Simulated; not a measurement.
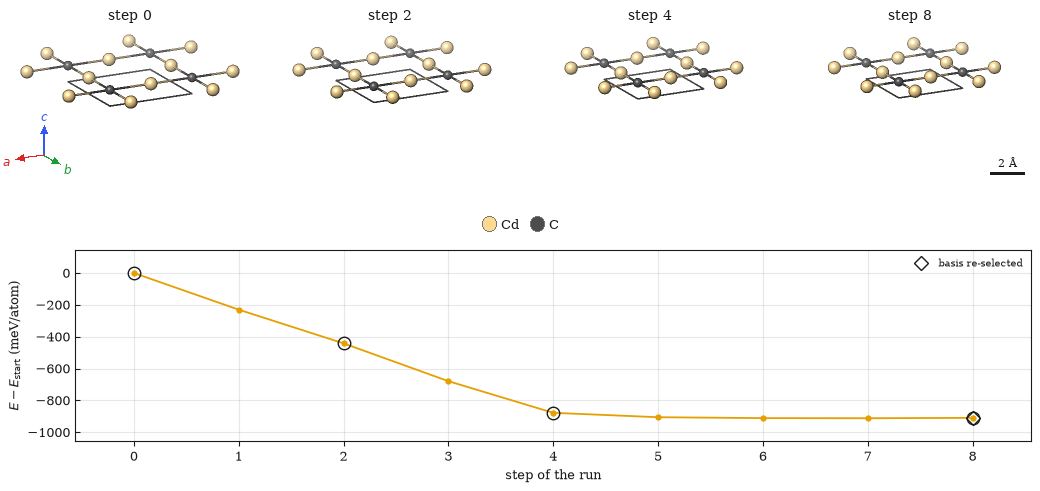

Frames of a relaxation of a free-standing layer of Cd2C (a generated structure, set up in P4/mmm) (coarse preliminary run), marked on the history of the run. A ball-and-stick model of the cell of the calculation, outlined in the plane, without the vacuum, seen from a free direction.

Computed with DFT PBE, scalar-relativistic, plane waves, PAW.

Input file:
```yaml
crystal:
  lattice:
    - [5.439659, 0.0, 0.0]
    - [0.0, 5.439659, 0.0]
    - [0.0, 0.0, 14.0]
  atoms:
    - { symbol: Cd, position: [0.5, 0.0, 0.5] }
    - { symbol: Cd, position: [0.0, 0.5, 0.5] }
    - { symbol: C, position: [0.0, 0.0, 0.5] }
  periodic: [true, true, false]
basis:
  ecutwfc: 420
kpoints:
  mp_grid: { grid: [4, 4, 1] }
hamiltonian:
  xc: pbe
scf:
  occupations: { method: gaussian, width: 0.1 }
  lower_state_search: "off"
output:
  forces: true
  stress: true
  eigenvalues: true
relax:
  adjacent_minimum: "off"
  f_tol: 0.04
  max_steps: 70
  cell: { stress_2d_tol: 0.16 }
```

Run as
```bash
dft run input.yaml --threads 1 --pin off --max-ram 2048MiB --backend cpu --events-out ev --progress --plain --runs-dir out
```

What happens along the run?

Answer. Over 7 accepted moves (8 points after the start) the energy falls by 909 meV per atom. All forces vanish by symmetry, so only the cell relaxes. At 1 point the geometry stayed and the basis and grid were re-selected for the new cell (energy shift of 2.4 meV per atom at most each time). No atom moves by more than 0.005 Å relative to the cell and the layer's centre. In the plane the drawn cell goes a 5.440 → 4.231 Å (−22.2 %), b 5.440 → 4.231 Å (−22.2 %). Near-neighbour distances that change, for instance: Cd1–C3 2.720 → 2.115 Å. The program noted that it reset the height of the cell. Energy changes below include the shifts from bases selected anew. From step 0 to 2: energy −442 meV per atom. From step 2 to 4: energy −436 meV per atom. From step 4 to 8: energy −31.7 meV per atom.

```
step  E − E(0), meV/atom                      note
   0                0.00                          
   1             -230.22                          
   2             -441.73                          
   3             -679.20                          
   4             -877.77                          
   5             -905.45                          
   6             -911.07                          
   7             -911.79                          
   8             -909.43  same geometry, new basis
```

Run time: the PBE cell relaxation behind this (3 atoms in its input) took 61 s (wall time) on one thread of Intel Xeon 6975P-C (Granite Rapids), with a peak memory of 0.82 GiB. The host was shared, so the time is rough. The program was a development build.
